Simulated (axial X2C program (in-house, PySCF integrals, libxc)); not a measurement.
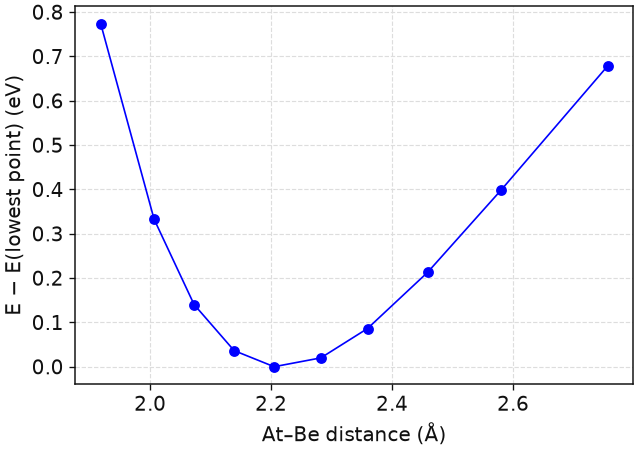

**Figure 1.** Energy at 10 bond lengths, for one set of occupations held fixed; the line joins the points. A polynomial of degree 6 through 9 points gives rₑ = 2.217 Å, ωₑ = 581.9 cm⁻¹, ωₑxₑ = 5.7 cm⁻¹ and Bₑ = 0.3969 cm⁻¹. The minimum lies 1.37 eV below At + Be⁺, each computed as one determinant at the same level.

## Run report: AtBe⁺, relativistic diatomic calculation

- system: AtBe⁺, single determinant with Ω = 0.
- method: HF, two-component X2C with atomic mean-field Coulomb and Gaunt terms, At dyall-cv3z, Be dyall-cv3z (cores contracted) (axial X2C program (in-house, PySCF integrals, libxc))

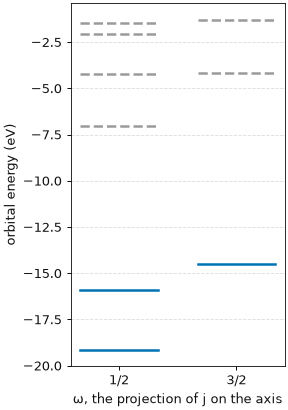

**Figure 2.** Orbital energies near the frontier at 2.21 Å, filled (solid) and empty (dashed); the Kramers partners at −ω are degenerate and not drawn. The highest filled spinor (3/2; 80 % At p, 15 % Be p) lies at −14.47 eV, the lowest empty one (1/2; 44 % Be s, 43 % Be p) at −7.04 eV.

These pictures come from the run below.

**Input file**
```
{"zs": [85, 4], "q": 1, "bas": ["dyall-cv3z", "dyall-cv3z"], "levels": ["PBE0", "HF", "PBE50"], "cc": true, "r0": 2.49, "thr": -1.0, "nmax": 90, "npts": 10, "nst": 2, "ntry": 6}
```

The line is the task of a batch: nuclear charges, charge, bases, the levels to run, a first guess of the distance and further settings. This report covers HF with spin-orbit coupling. The log is that of the reference distance 2.205 Å.

The run was one of a batch that the task file lists, launched with:
```bash
python <driver script> task.json out
```

**Output**
```
two-component X2C + atomic mean field  HF
basis functions 202  fitting functions 1068  grid points 5078
iter        total energy     max residual
   1     -22892.717097492     1.16e+00
   2     -22892.748239980     1.23e-02
   3     -22892.748814923     2.45e-02
   4     -22892.748959229     3.74e-03
   5     -22892.748972573     8.14e-04
   6     -22892.748974887     5.57e-04
   7     -22892.748975129     7.40e-05
   8     -22892.748975179     6.39e-05
   9     -22892.748975191     3.79e-05
  10     -22892.748975194     2.88e-06
converged
one-electron -31369.40204542  Coulomb 8835.46595706  exact exchange -417.43834677  xc functional 0.00000000  nuclear repulsion 81.59648604  atomic mean-field constant -22.97102610
correlated 8  virtual 212  natural virtual 90  E(MP2) -0.146444671  MP2 remainder -0.003055729
iter   CCSD correlation   residual
   1     -0.152749191   9.57e-02
   2     -0.156850294   4.10e-02
   3     -0.158104228   1.70e-02
   4     -0.158126098   5.65e-03
   5     -0.158140919   1.49e-03
   6     -0.158138697   5.07e-04
   7     -0.158138856   1.80e-04
   8     -0.158139827   6.31e-05
   9     -0.158139319   2.05e-05
  10     -0.158139402   6.85e-06
  11     -0.158139332   2.49e-06
  12     -0.158139351   1.11e-06
(T) -0.007486436423635768  T1 0.0260  D1 0.0393  max T2 0.057
```

**The points of the curve**

```csv
R (Å),E (hartree),"dipole (D; origin at the first atom, positive when the second is positive)",highest filled (eV),lowest empty (eV)
1.918,−22892.720531,7.50,−15.22,−6.66
2.007,−22892.736748,7.97,−14.95,−6.79
2.073,−22892.743821,8.29,−14.77,−6.88
2.139,−22892.747640,8.59,−14.61,−6.97
2.205,−22892.748975,8.87,−14.47,−7.04
2.282,−22892.748244,9.14,−14.34,−7.12
2.359,−22892.745810,9.35,−14.24,−7.17
2.459,−22892.741158,9.52,−14.16,−7.22
2.580,−22892.734356,9.60,−14.13,−7.24
2.756,−22892.724047,9.49,−14.16,−7.24
```

**Summary**

| quantity | value |
| --- | --- |
| outcome | converged |
| bond length rₑ | 2.217 Å |
| ωₑ | 581.9 cm⁻¹ |
| energy at the minimum | −22892.74900 hartree |
| depth below the fragments | 1.37 eV |
| hardware | 1 thread of Arm Neoverse V1, 24 GiB of memory available, shared host |
| wall time | 7.1 s |
| peak memory | 0.57 GiB |

**Remarks**

Hartree–Fock lacks correlation, so it usually binds too weakly.
